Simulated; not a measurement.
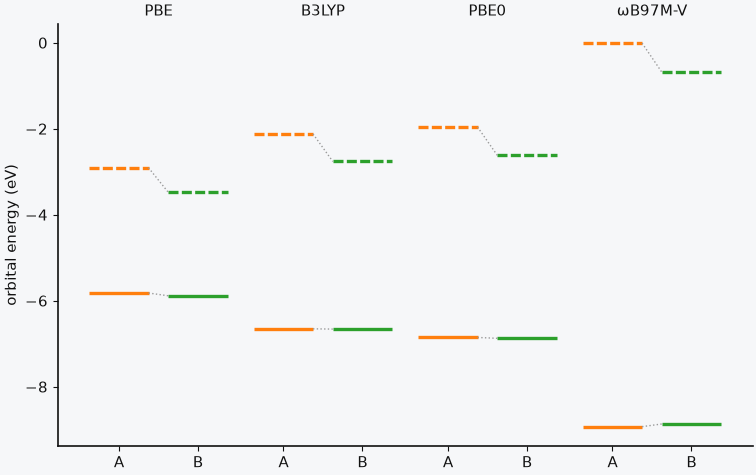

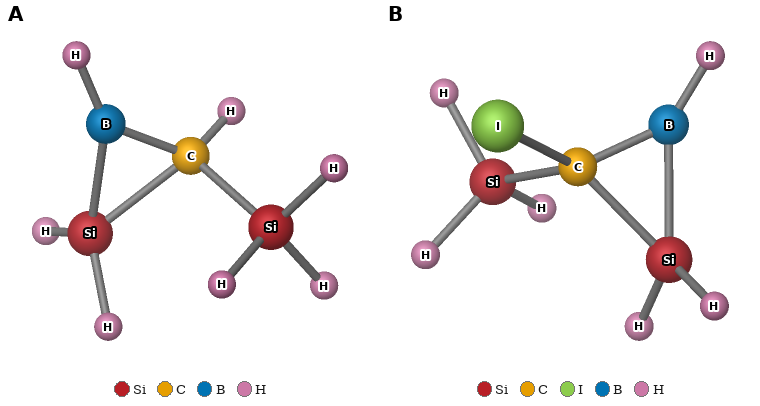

One change: A, CH₇BSi₂ (SMILES [SiH3][C@@H]1B[SiH2]1), becomes B, CH₆BISi₂ (SMILES [SiH3][C@]1(I)B[SiH2]1). H on C is replaced by I. HOMO (solid) and LUMO (dashed) computed in def2-TZVPP at PBE0-D4/def2-TZVP geometries, both minima by their frequencies, gas phase.

What does the change do to HOMO and LUMO?

Answer. PBE: the HOMO falls by 0.06 eV, the LUMO falls by 0.57 eV, and the separation goes from 2.91 to 2.41 eV. B3LYP: the HOMO hardly moves, the LUMO falls by 0.64 eV, and the separation goes from 4.53 to 3.90 eV. PBE0: the HOMO falls by 0.02 eV, the LUMO falls by 0.66 eV, and the separation goes from 4.89 to 4.25 eV. ωB97M-V: the HOMO rises by 0.06 eV, the LUMO falls by 0.68 eV, and the separation goes from 8.92 to 8.18 eV.

Do the functionals agree on the effect?

Answer. They agree on the larger shifts, and differ in sign only where the shift is under 0.1 eV; the HOMO shift lies between −0.06 and 0.06 eV and the LUMO shift between −0.68 and −0.57 eV, while the separations themselves differ by up to 6.0 eV between functionals.

Known limits of this run: core potentials past krypton; spin-orbit coupling is left out, and with I it can shift these values.
